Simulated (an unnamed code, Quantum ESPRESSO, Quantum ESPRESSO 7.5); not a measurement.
## Complex bands of AlN, zinc blende type, lattice constant set to 4.224 Å

Wanted: the complex band structure of AlN, zinc blende type, lattice constant set to 4.224 Å, as for a tunnel barrier.

Program: Quantum ESPRESSO 7.5. Level of theory: plane-wave DFT, PBE, SG15 norm-conserving pseudopotentials (cross-check by the unnamed code with PAW datasets). Results are calculated unless marked as measured.

The structure was built from a prototype and need not be the compound's stable phase.

## 1. The structure

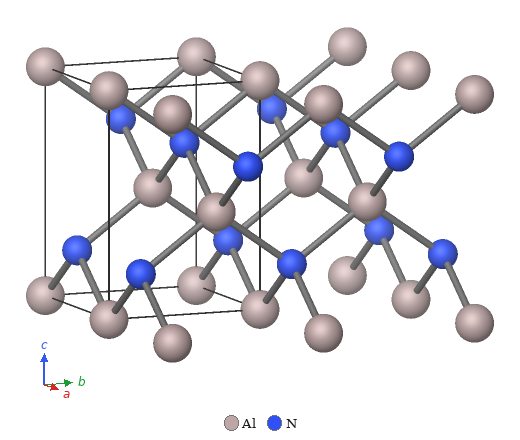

The cell as given, from the side, with the c axis up (aluminium light grey, nitrogen blue). 2×2×1 cells are drawn. Some periodic images of atoms are drawn too.

## 2. Self-consistent run

pwcond needs a cell whose third axis lies along the current and stands perpendicular to the other two.

Input file scf.in:

```
&control
  prefix = 'scf'
  outdir = './out'
  pseudo_dir = './pseudo'
  calculation = 'scf'
  tprnfor = .true.
/
&system
  ibrav = 0
  nat = 4
  ntyp = 2
  ecutwfc = 60
  ecutrho = 240
  occupations = 'fixed'
  nbnd = 20
/
&electrons
  conv_thr = 1e-09
  mixing_beta = 0.6
  electron_maxstep = 120
/
ATOMIC_SPECIES
  Al  26.9815  Al_ONCV_PBE-1.2.upf
  N   14.0070  N_ONCV_PBE-1.2.upf
CELL_PARAMETERS angstrom
  2.98681904373198 0.00000000000000 0.00000000000000
  0.00000000000000 2.98681904373198 0.00000000000000
  0.00000000000000 0.00000000000000 4.22400000000000
ATOMIC_POSITIONS crystal
  Al  0.000000000000 0.000000000000 0.000000000000
  N   0.500000000000 0.000000000000 0.250000000000
  Al  0.500000000000 0.500000000000 0.500000000000
  N   0.000000000000 0.500000000000 0.750000000000
K_POINTS automatic
  8 8 6 0 0 0
```

The run is started by

```sh
$ OMP_NUM_THREADS=1 mpirun -n 2 pw.x -nk 2 -in scf.in > scf.out
```

Log:

```text
Program PWSCF v.7.5 starts
[citation notice left out]

     Parallel version (MPI & OpenMP), running on       2 processor cores
     Number of MPI processes:                 2
     Threads/MPI process:                     1

     MPI processes distributed on     1 nodes
[...]
Current dimensions of program PWSCF are:
     Max number of different atomic species (ntypx) = 10
     Max number of k-points (npk) =  40000
     Max angular momentum in pseudopotentials (lmaxx) =  4
     Found identity + ( -0.5000 -0.5000 -0.5000) symmetry
     This is a supercell, fractional translations are disabled
     Message from routine setup:
     using ibrav=0 with symmetry is DISCOURAGED, use correct ibrav instead

     K-points division:     npool     =       2
     Subspace diagonalization in iterative solution of the eigenvalue problem:
     a serial algorithm will be used

     G-vector sticks info
     --------------------
     sticks:   dense  smooth     PW     G-vecs:    dense   smooth      PW
     Sum         601     601    185                15935    15935    2773

     Using Slab Decomposition

     bravais-lattice index     =            0
     lattice parameter (alat)  =       5.6443  a.u.
     unit-cell volume          =     254.2953 (a.u.)^3
     number of atoms/cell      =            4
     number of atomic types    =            2
     number of electrons       =        32.00
     number of Kohn-Sham states=           20
     kinetic-energy cutoff     =      60.0000  Ry
     charge density cutoff     =     240.0000  Ry
     scf convergence threshold =      1.0E-09
     mixing beta               =       0.6000
     number of iterations used =            8  plain     mixing
     Exchange-correlation= PBE
                           (   1   4   3   4   0   0   0)

     celldm(1)=   5.644270  celldm(2)=   0.000000  celldm(3)=   0.000000
     celldm(4)=   0.000000  celldm(5)=   0.000000  celldm(6)=   0.000000

     crystal axes: (cart. coord. in units of alat)
               a(1) = (   1.000000   0.000000   0.000000 )
               a(2) = (   0.000000   1.000000   0.000000 )
               a(3) = (   0.000000   0.000000   1.414214 )

     reciprocal axes: (cart. coord. in units 2 pi/alat)
               b(1) = (  1.000000  0.000000  0.000000 )
               b(2) = (  0.000000  1.000000  0.000000 )
               b(3) = (  0.000000  0.000000  0.707107 )

     PseudoPot. # 1 for Al read from file:
     ./pseudo/Al_ONCV_PBE-1.2.upf
     Pseudo is Norm-conserving, Zval = 11.0
     Generated using ONCVPSP code by D. R. Hamann
     Using radial grid of  602 points,  4 beta functions with:
                l(1) =   0
                l(2) =   0
                l(3) =   1
                l(4) =   1

     PseudoPot. # 2 for N  read from file:
     ./pseudo/N_ONCV_PBE-1.2.upf
     Pseudo is Norm-conserving, Zval =  5.0
     Generated using ONCVPSP code by D. R. Hamann
     Using radial grid of  602 points,  4 beta functions with:
                l(1) =   0
                l(2) =   0
                l(3) =   1
                l(4) =   1

     atomic species   valence    mass     pseudopotential
     Al               11.00    26.98150     Al( 1.00)
     N                 5.00    14.00700     N ( 1.00)

      8 Sym. Ops. (no inversion) found

   Cartesian axes

     site n.     atom                  positions (alat units)
         1        Al     tau(   1) = (   0.0000000   0.0000000   0.0000000  )
         2        N      tau(   2) = (   0.5000000   0.0000000   0.3535534  )
         3        Al     tau(   3) = (   0.5000000   0.5000000   0.7071068  )
         4        N      tau(   4) = (   0.0000000   0.5000000   1.0606602  )

     number of k points=    60
                       cart. coord. in units 2pi/alat
        k(    1) = (   0.0000000   0.0000000   0.0000000), wk =   0.0052083
        k(    2) = (   0.0000000   0.0000000   0.1178511), wk =   0.0104167
        k(    3) = (   0.0000000   0.0000000   0.2357023), wk =   0.0104167
        k(    4) = (   0.0000000   0.0000000  -0.3535534), wk =   0.0052083
        k(    5) = (   0.0000000   0.1250000   0.0000000), wk =   0.0208333
        k(    6) = (   0.0000000   0.1250000   0.1178511), wk =   0.0416667
        k(    7) = (   0.0000000   0.1250000   0.2357023), wk =   0.0416667
        k(    8) = (   0.0000000   0.1250000  -0.3535534), wk =   0.0208333
        k(    9) = (   0.0000000   0.2500000   0.0000000), wk =   0.0208333
        k(   10) = (   0.0000000   0.2500000   0.1178511), wk =   0.0416667
[...]
k(   60) = (  -0.5000000  -0.5000000  -0.3535534), wk =   0.0052083

     Dense  grid:    15935 G-vectors     FFT dimensions: (  27,  27,  40)

     Estimated max dynamical RAM per process >      32.20 MB

     Estimated total dynamical RAM >      60.51 MB

     Initial potential from superposition of free atoms

     starting charge      31.8318, renormalised to      32.0000
     Starting wfcs are random

     total cpu time spent up to now is        1.1 secs

     per-process dynamical memory:    30.8 Mb

     Self-consistent Calculation

     iteration #  1     ecut=    60.00 Ry     beta= 0.60
     Davidson diagonalization with overlap
     ethr =  1.00E-02,  avg # of iterations =  8.7

     total cpu time spent up to now is        7.7 secs

     total energy              =    -316.59778402 Ry
     estimated scf accuracy    <       1.17423035 Ry

     iteration #  2     ecut=    60.00 Ry     beta= 0.60
[...]
total energy              =    -316.95487370 Ry
     estimated scf accuracy    <       0.24977150 Ry

     iteration #  3     ecut=    60.00 Ry     beta= 0.60
[...]
total energy              =    -316.99266704 Ry
     estimated scf accuracy    <       0.00613267 Ry

     iteration #  4     ecut=    60.00 Ry     beta= 0.60
[...]
total energy              =    -316.99374523 Ry
     estimated scf accuracy    <       0.00302592 Ry

     iteration #  5     ecut=    60.00 Ry     beta= 0.60
[...]
total energy              =    -316.99420730 Ry
     estimated scf accuracy    <       0.00003340 Ry

     iteration #  6     ecut=    60.00 Ry     beta= 0.60
[...]
total energy              =    -316.99422543 Ry
     estimated scf accuracy    <       0.00001082 Ry

     iteration #  7     ecut=    60.00 Ry     beta= 0.60
[...]
total energy              =    -316.99422738 Ry
     estimated scf accuracy    <       0.00000004 Ry

     iteration #  8     ecut=    60.00 Ry     beta= 0.60
[...]
total energy              =    -316.99422742 Ry
     estimated scf accuracy    <       0.00000004 Ry

     iteration #  9     ecut=    60.00 Ry     beta= 0.60
[...]
total energy              =    -316.99422742 Ry
     estimated scf accuracy    <          1.1E-09 Ry

     iteration # 10     ecut=    60.00 Ry     beta= 0.60
[...]
End of self-consistent calculation

          k = 0.0000 0.0000 0.0000 (  1947 PWs)   bands (ev):

   -89.2481 -89.2465 -50.8610 -50.8512 -50.8512 -50.8445 -50.8445 -50.8445
    -4.8838  -1.7730   5.4624   8.7965   8.7965  10.6932  10.6932  10.6938
    14.0808  15.8055  19.9932  24.3157

          k = 0.0000 0.0000 0.1179 (  1976 PWs)   bands (ev):

   -89.2487 -89.2480 -50.8599 -50.8508 -50.8508 -50.8456 -50.8449 -50.8449
    -4.7304  -2.0775   5.7908   8.9000   8.9000  10.1252  10.5375  10.5375
    14.5308  16.4070  20.1951  23.8692

          k = 0.0000 0.0000 0.2357 (  1996 PWs)   bands (ev):

   -89.2499 -89.2482 -50.8569 -50.8495 -50.8495 -50.8486 -50.8461 -50.8461
    -4.2860  -2.7958   6.6210   8.9589   9.1996   9.1996  10.1373  10.1373
    15.7519  17.3824  20.7899  22.9171

          k = 0.0000 0.0000-0.3536 (  1996 PWs)   bands (ev):

   -89.2494 -89.2488 -50.8530 -50.8526 -50.8482 -50.8482 -50.8475 -50.8475
    -3.6036  -3.6036   7.7252   7.7253   9.6433   9.6433   9.6446   9.6446
    17.1663  17.1663  21.7615  21.7616

          k = 0.0000 0.1250 0.0000 (  1966 PWs)   bands (ev):

   -89.2482 -89.2475 -50.8603 -50.8522 -50.8509 -50.8460 -50.8450 -50.8446
    -4.7117  -1.7582   5.6472   8.0355   8.9106   9.9103  10.5102  10.6948
    14.7714  16.4654  20.5664  23.9128

          k = 0.0000 0.1250 0.1179 (  1978 PWs)   bands (ev):

   -89.2489 -89.2477 -50.8595 -50.8516 -50.8505 -50.8475 -50.8451 -50.8449
    -4.5623  -2.0352   5.8473   8.2868   9.0115   9.2569  10.5498  10.6156
    15.1788  16.8889  20.7378  23.5969

[...]
highest occupied, lowest unoccupied level (ev):    10.6948   14.0808

!    total energy              =    -316.99422742 Ry
     estimated scf accuracy    <          8.5E-11 Ry

     The total energy is the sum of the following terms:
     one-electron contribution =    -160.13860552 Ry
     hartree contribution      =      75.22595345 Ry
     xc contribution           =     -42.25858907 Ry
     ewald contribution        =    -189.82298629 Ry

     convergence has been achieved in  10 iterations

     Forces acting on atoms (cartesian axes, Ry/au):

     atom    1 type  1   force =     0.00000000    0.00000000    0.00000000
     atom    2 type  2   force =     0.00000000    0.00000000    0.00001601
     atom    3 type  1   force =     0.00000000    0.00000000    0.00000000
     atom    4 type  2   force =     0.00000000    0.00000000   -0.00001601

     Total force =     0.000023     Total SCF correction =     0.000000

[...]
=------------------------------------------------------------------------------=
   JOB DONE.
=------------------------------------------------------------------------------=
```

It took 32 s on 2 MPI ranks of Arm Neoverse N1, shared host; peak memory 0.14 GiB.

Read from the output:

| Item | Value |
| --- | --- |
| free energy | -4312.9262 eV |
| valence top, on the run's zero | 10.69 eV |
| conduction bottom, on the run's zero | 14.08 eV |
| gap by band count | 3.386 eV |

The run needed 10 iterations to bring the estimated error under 1e-09 Ry.

(Continued in part 2 of 3.)

[Logs are printed without paths, hosts, clocks, repeated set-up lines and the standing remarks that a program may print on its own settings, such as how far it seeks lower states.]

[Hosts, paths, dates, database ids (printed as entryN), source tags and the programs' standing remarks are cut or masked in the printed files.]

[Maps of the electrostatic potential energy from the unnamed code leave out the sawtooth potential of an applied field or a dipole correction, so their vacuum need not be flat; planar profiles and work functions include it.]
